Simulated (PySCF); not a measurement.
## Excited-state calculation, with input and output: C6H8S

C6H8S (2-ethylthiophene), SMILES CCc1cccs1, computed with TDDFT CAM-B3LYP/def2-SVPD, vertical, gas phase, core orbitals frozen in the response (PySCF 2.14.0).

The geometry comes from this level: PBE0-D3(BJ)/def2-SVP. It belongs to a series of runs on one base structure; here: H on C replaced by 2-thienyl.

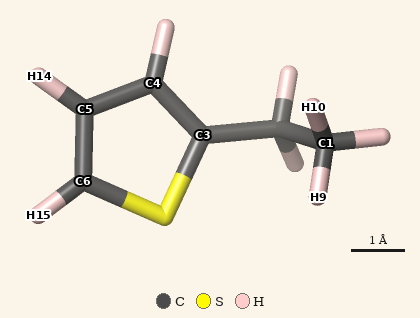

The structure as given in the input (stick view, seen at a tilt; atoms are numbered from 1 in the order of the input).

Input
```
{"job": {"kind": "uv", "xc": "CAM-B3LYP", "basis": "def2-SVPD", "dynamic": true, "nstates": 6, "ntriplets": 0}, "charge": 0, "multiplicity": 1}
C     -2.513576     0.366849    -0.071605
C     -1.500799    -0.600920    -0.678311
C     -0.077089    -0.236212    -0.398204
C      0.801960    -0.826251     0.475751
C      2.071966    -0.182974     0.520560
C      2.142372     0.894480    -0.320308
S      0.665651     1.125162    -1.168570
H     -3.544286     0.055619    -0.300543
H     -2.372044     1.385644    -0.464028
H     -2.403172     0.415245     1.022181
H     -1.661103    -0.668508    -1.767740
H     -1.667294    -1.615516    -0.282814
H      0.538676    -1.704166     1.068839
H      2.901915    -0.508077     1.149536
H      2.984898     1.562489    -0.493435
```

The first line tells a small driver script what to run in PySCF; the rest is the geometry in Å.

Run on 1 CPU thread, shared host.

Command:
```bash
OMP_NUM_THREADS=1 python <driver script> task.json out
```

Log
```
coarse grid: 13104 points
cycle   1  E = -631.1129810353  dE =  1.150e+00  |g| = 2.842e-01  |ddm| = 7.032e+00
cycle   2  E = -631.1253791792  dE = -1.240e-02  |g| = 2.326e-01  |ddm| = 1.264e+00
cycle   3  E = -631.1384157167  dE = -1.304e-02  |g| = 5.928e-02  |ddm| = 5.850e-01
cycle   4  E = -631.1392794696  dE = -8.638e-04  |g| = 2.616e-02  |ddm| = 1.853e-01
cycle   5  E = -631.1394686017  dE = -1.891e-04  |g| = 3.989e-03  |ddm| = 6.676e-02
cycle   6  E = -631.1394731049  dE = -4.503e-06  |g| = 1.421e-03  |ddm| = 1.184e-02
final grid: 121976 points
cycle   7  E = -631.2259416050  dE = -2.945e-05  |g| = 3.817e-03  |ddm| = 9.019e-02
cycle   8  E = -631.2259406159  dE =  9.891e-07  |g| = 4.318e-03  |ddm| = 1.610e-02
cycle   9  E = -631.2259455644  dE = -4.948e-06  |g| = 5.838e-04  |ddm| = 9.192e-03
cycle  10  E = -631.2259456458  dE = -8.138e-08  |g| = 1.907e-04  |ddm| = 1.453e-03
cycle  11  E = -631.2259456554  dE = -9.638e-09  |g| = 4.701e-05  |ddm| = 4.746e-04
cycle  12  E = -631.2259456560  dE = -6.419e-10  |g| = 1.306e-05  |ddm| = 1.674e-04
```

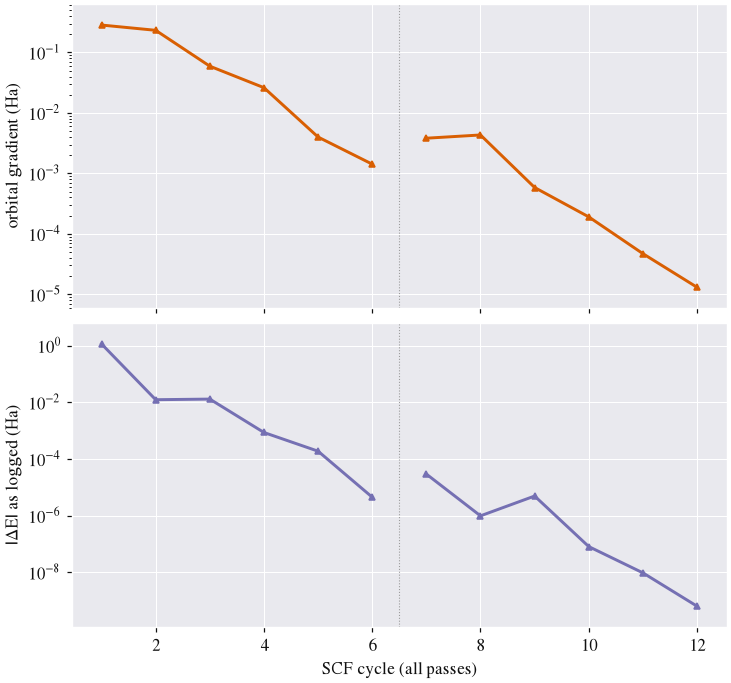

Convergence of the self-consistent field: orbital gradient and size of the energy change against the SCF cycle. The dotted line marks the change from a coarse to the final integration grid. The first 6 cycles use a coarse grid, the final grid takes over at cycle 7, and the field converges after 12 cycles in all.

```
converged SCF energy = -631.2259456560

Static polarisability (au): isotropic 87.312, principal 63.600 91.942 106.393

Singlet excitations
state   eV       nm        f      main configurations
  1   5.5812    222.1   0.13005   H->L 0.94
  2   5.8724    211.1   0.08370   H-1->L 0.83
  3   6.1069    203.0   0.00230   H->L+2 0.75
  4   6.3626    194.9   0.00064   H-1->L+2 0.68, H-1->L+10 0.09
  5   6.4700    191.6   0.00129   H->L+1 0.77, H->L+3 0.08
  6   6.9421    178.6   0.00190   H-1->L+1 0.59, H->L+5 0.17
```

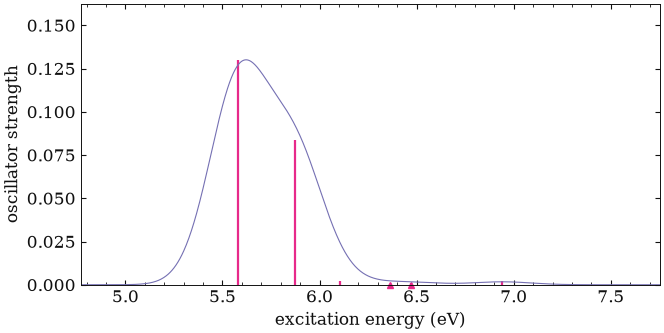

Computed excitations as sticks (degenerate states added up, dark ones marked on the axis), with a Gaussian envelope of 0.35 eV full width at half maximum, scaled to the tallest. Of the 6 states the lowest lies at 5.58 eV (f = 0.130); the strongest line is at 5.58 eV, or 222 nm (f = 0.130).

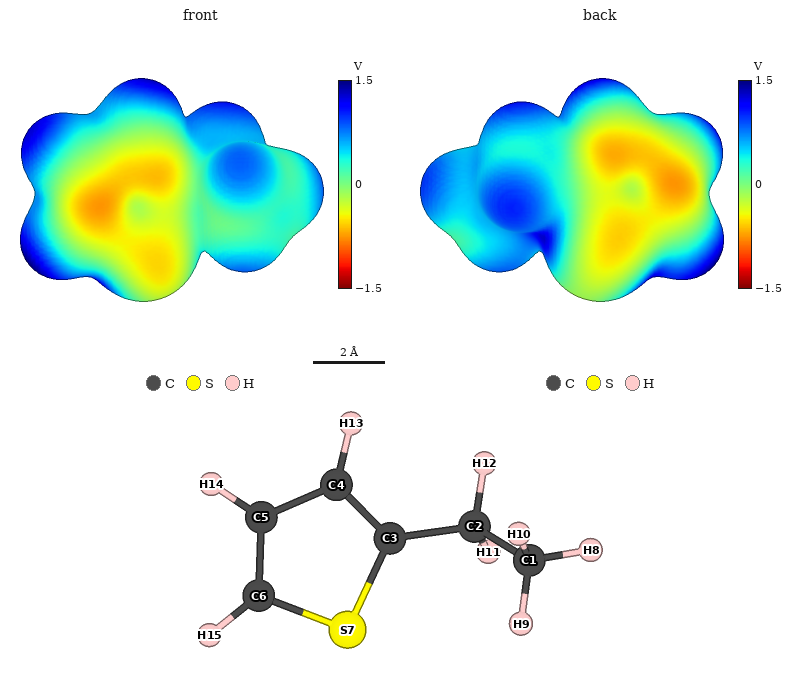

The molecular electrostatic potential painted on the density surface at 0.004 e/bohr³, seen face on and from behind; the colour scale runs from red (negative) to blue (positive). The bare structure is drawn below in the same view. Its dipole moment is 0.70 D.

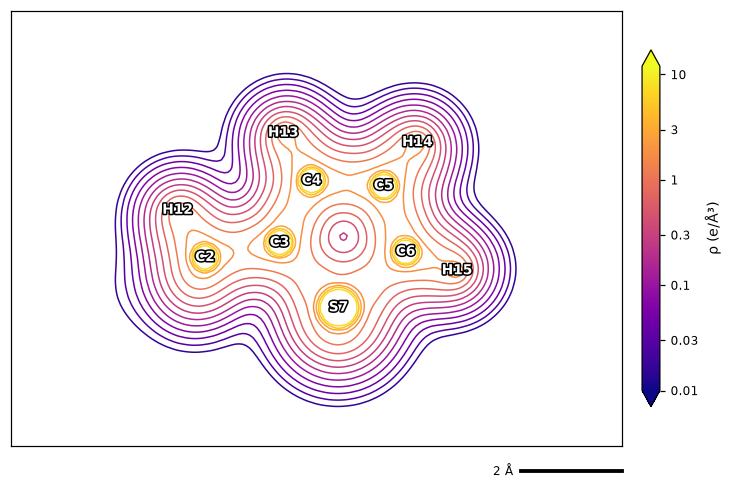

Electron density on the plane of atoms C5, C6 and S7. The section cuts through C, S and H sites. C–C (1.37 Å): ρ is about 2.2 e/Å³ halfway. C–H (1.09 Å): ρ at the midpoint is about 2 e/Å³. C–C (1.42 Å): ρ is about 2 e/Å³ halfway. C–C (1.50 Å): ρ at the midpoint is about 1.7 e/Å³.

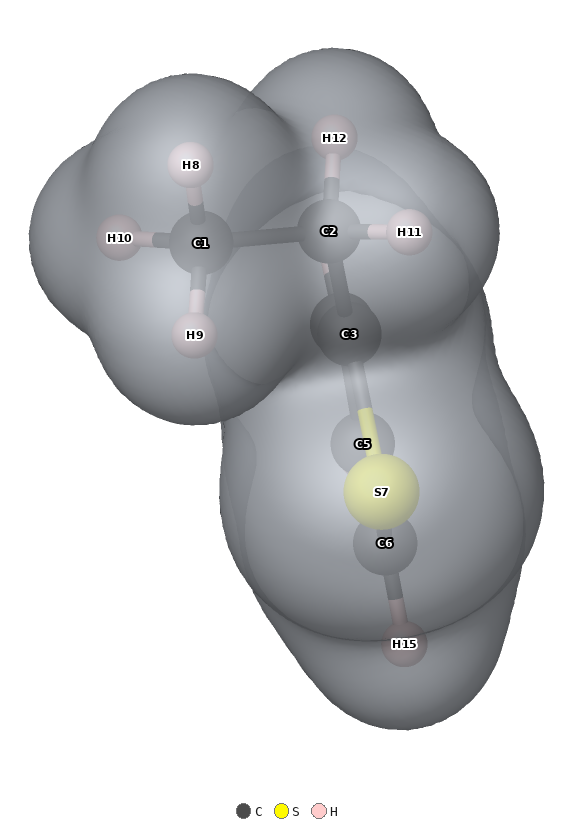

Isosurface of the total electron density at 0.05 e/Å³ (grey), seen at an oblique angle. At this value the surface is in one piece. On the grid the lowest density along these lines, outside the cores, is 2.2 e/Å³ (C–C, 1.37 Å), 1.5 e/Å³ (C–S, 1.72 Å), 1.9 e/Å³ (C–H, 1.09 Å) and 2 e/Å³ (C–C, 1.42 Å).

Summary

```json
{"quantity": "outcome", "value": "converged"}
{"quantity": "total energy", "value": "−631.225946 hartree"}
{"quantity": "HOMO", "value": "−7.82 eV"}
{"quantity": "LUMO", "value": "0.66 eV"}
{"quantity": "dipole moment", "value": "0.70 D"}
{"quantity": "mean polarisability", "value": "87.31 a.u."}
{"quantity": "lowest excitation", "value": "5.58 eV"}
{"quantity": "wall time", "value": "41 s"}
{"quantity": "peak memory", "value": "0.95 GiB"}
```

Hardware used: one thread of Intel Xeon Platinum 8375C. The machine was shared with other jobs.
